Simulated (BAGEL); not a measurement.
**CH3Na (SMILES [CH3][Na]): HF/cc-pVTZ (density fitting with qzvpp-jkfit)**

What is the vertical ionisation energy of CH3Na at HF/cc-pVTZ (density fitting with qzvpp-jkfit)? 

The calculation is run with BAGEL 1.2.2.

## (1) The system as given

CH3Na has 5 atoms, charge 0, and is taken as a singlet. SMILES: `[CH3][Na]`. The shape is that of a PBE0-D4/def2-TZVP optimisation.

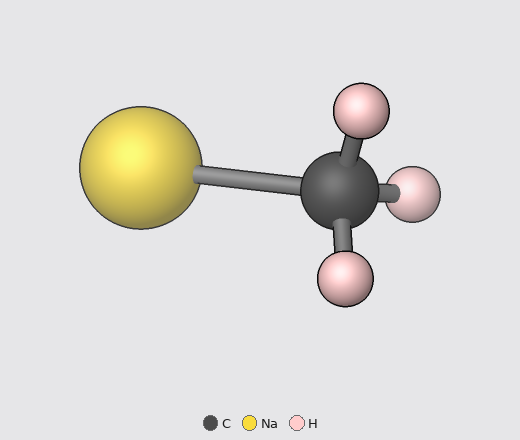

Viewed from a chosen angle; carbon dark grey, sodium yellow, hydrogen pink.

## (2) The energy at HF/cc-pVTZ (density fitting with qzvpp-jkfit)

input.json

```json
{ "bagel" : [

{
  "title" : "molecule",
  "basis" : "cc-pvtz.json",
  "df_basis" : "qzvpp-jkfit",
  "angstrom" : true,
  "geometry" : [
    { "atom" : "C", "xyz" : [   -0.098700,   -0.066600,   -0.202600 ] },
    { "atom" : "Na", "xyz" : [    0.994600,    0.455400,    1.752700 ] },
    { "atom" : "H", "xyz" : [   -0.020200,   -1.138000,   -0.414200 ] },
    { "atom" : "H", "xyz" : [   -1.160000,    0.192900,   -0.132200 ] },
    { "atom" : "H", "xyz" : [    0.334200,    0.482600,   -1.045000 ] }
  ]
},
{
  "title" : "hf"
},
{
  "title" : "print",
  "file" : "orbitals.molden",
  "orbitals" : true
}

]}
```

The basis set cc-pVTZ is read from a file made from the Basis Set Exchange's data (not shown).

On the command line:

```bash
BAGEL_NUM_THREADS=1 BAGEL input.json > input.out
```

Output:

```text
* using 1 threads per process

  ===============================================================
  ===============================================================

  *** Geometry ***

  { "atom" : "C", "xyz" : [     -0.186516,     -0.125856,     -0.382859 ] },
  { "atom" : "Na", "xyz" : [      1.879522,      0.860581,      3.312123 ] },
  { "atom" : "H", "xyz" : [     -0.038172,     -2.150508,     -0.782725 ] },
  { "atom" : "H", "xyz" : [     -2.192082,      0.364528,     -0.249822 ] },
  { "atom" : "H", "xyz" : [      0.631546,      0.911982,     -1.974764 ] },

  Number of auxiliary basis functions:      241

  Since a DF basis is specified, we compute 2- and 3-index integrals:
    o Being stored without compression. Storage requirement is 0.022 GB

  Number of basis functions:      106
  Number of electrons      :       20

    * METHOD: MOLECULE                             0.09

  *** RHF ***

  === Nuclear Repulsion ===
    30.8526849987

      * DIIS with orbital gradients will be used.

  === RHF iteration (cc-pvtz.json) ===
      0       -201.22885327          0.02705085           0.02
      1       -201.36075609          0.01716858           0.02
      2       -201.43394733          0.00152843           0.02
      3       -201.43527880          0.00037972           0.02
      4       -201.43537295          0.00011969           0.02
      5       -201.43538309          0.00003110           0.02
      6       -201.43538438          0.00000550           0.02
      7       -201.43538441          0.00000160           0.02
      8       -201.43538441          0.00000039           0.02
      9       -201.43538441          0.00000011           0.02
     10       -201.43538441          0.00000003           0.02
     11       -201.43538441          0.00000000           0.02
    * SCF iteration converged.

    * Permanent dipole moment:
           (   -1.257453,    -0.600402,    -2.248875) a.u.

    * METHOD: HF                                   0.32

    * METHOD: PRINT                                0.03

  ===============================================================
```

It took 0.56 s on 1 thread of Arm Neoverse V1, shared host.

## (3) The doublet cation, same level

calc.json

```json
{ "bagel": [

{
  "title": "molecule",
  "basis": "cc-pvtz.json",
  "df_basis": "qzvpp-jkfit",
  "angstrom": "true",
  "geometry": [
    { "atom": "C", "xyz": [   -0.098700,   -0.066600,   -0.202600 ] },
    { "atom": "Na", "xyz": [    0.994600,    0.455400,    1.752700 ] },
    { "atom": "H", "xyz": [   -0.020200,   -1.138000,   -0.414200 ] },
    { "atom": "H", "xyz": [   -1.160000,    0.192900,   -0.132200 ] },
    { "atom": "H", "xyz": [    0.334200,    0.482600,   -1.045000 ] }
  ]
},
{ "title": "uhf", "charge": 1, "nopen": 1 },
{ "title": "print", "file": "orbitals.molden", "orbitals": "true" }

]}
```

The basis set cc-pVTZ is read from a file made from the Basis Set Exchange's data (not shown).

On the command line:

```bash
BAGEL_NUM_THREADS=1 BAGEL calc.json > calc.out
```

Output:

```text
* using 1 threads per process

  ===============================================================
  ===============================================================

  *** Geometry ***

  { "atom" : "C", "xyz" : [     -0.186516,     -0.125856,     -0.382859 ] },
  { "atom" : "Na", "xyz" : [      1.879522,      0.860581,      3.312123 ] },
  { "atom" : "H", "xyz" : [     -0.038172,     -2.150508,     -0.782725 ] },
  { "atom" : "H", "xyz" : [     -2.192082,      0.364528,     -0.249822 ] },
  { "atom" : "H", "xyz" : [      0.631546,      0.911982,     -1.974764 ] },

  Number of auxiliary basis functions:      241

  Since a DF basis is specified, we compute 2- and 3-index integrals:
    o Being stored without compression. Storage requirement is 0.022 GB

  Number of basis functions:      106
  Number of electrons      :       20

    * METHOD: MOLECULE                             0.09

  *** Open-shell HF ***

  === Nuclear Repulsion ===
    30.8526849987

      * DIIS with orbital gradients will be used.

  === UHF iteration (cc-pvtz.json) ===
      0       -201.19298023          0.02624816           0.04
      1       -201.24310440          0.00771613           0.04
      2       -201.24866224          0.00301679           0.04
      3       -201.24943968          0.00104123           0.04
      4       -201.24967184          0.00024531           0.04
      5       -201.24970532          0.00005412           0.04
      6       -201.24971053          0.00001491           0.04
      7       -201.24971139          0.00000498           0.04
      8       -201.24971157          0.00000179           0.04
      9       -201.24971161          0.00000059           0.04
     10       -201.24971161          0.00000012           0.04
     11       -201.24971161          0.00000003           0.04
     12       -201.24971161          0.00000001           0.04
    * SCF iteration converged.

    * S^2 (UHF) is 0.7574

    * Permanent dipole moment:
           (   -0.656117,    -0.313272,    -1.173419) a.u.

    * METHOD: UHF                                  0.62

    * METHOD: PRINT                                0.03

  ===============================================================
```

Run time: 0.87 s. Hardware: 1 thread of Arm Neoverse V1, shared host.

## (4) Summary of results

Level: HF/cc-pVTZ (density fitting with qzvpp-jkfit).

| quantity | value |
| --- | --- |
| singlet CH3Na: total energy | -201.43538 Eh |
| singlet CH3Na: dipole moment | 6.72 D |
| singlet CH3Na: HOMO energy | -6.77 eV |
| singlet CH3Na: LUMO energy | 0.00 eV |
| singlet CH3Na: HOMO–LUMO gap | 6.77 eV |
| doublet cation: total energy | -201.24971 Eh |
| doublet cation: ⟨S²⟩ | 0.757 |
| vertical ionisation energy (to the doublet cation) | 5.052 eV |

Removing an electron at fixed nuclei costs 5.05 eV (487 kJ/mol). The negative HOMO energy of the first species, 6.77 eV, lies 1.72 eV above that difference.
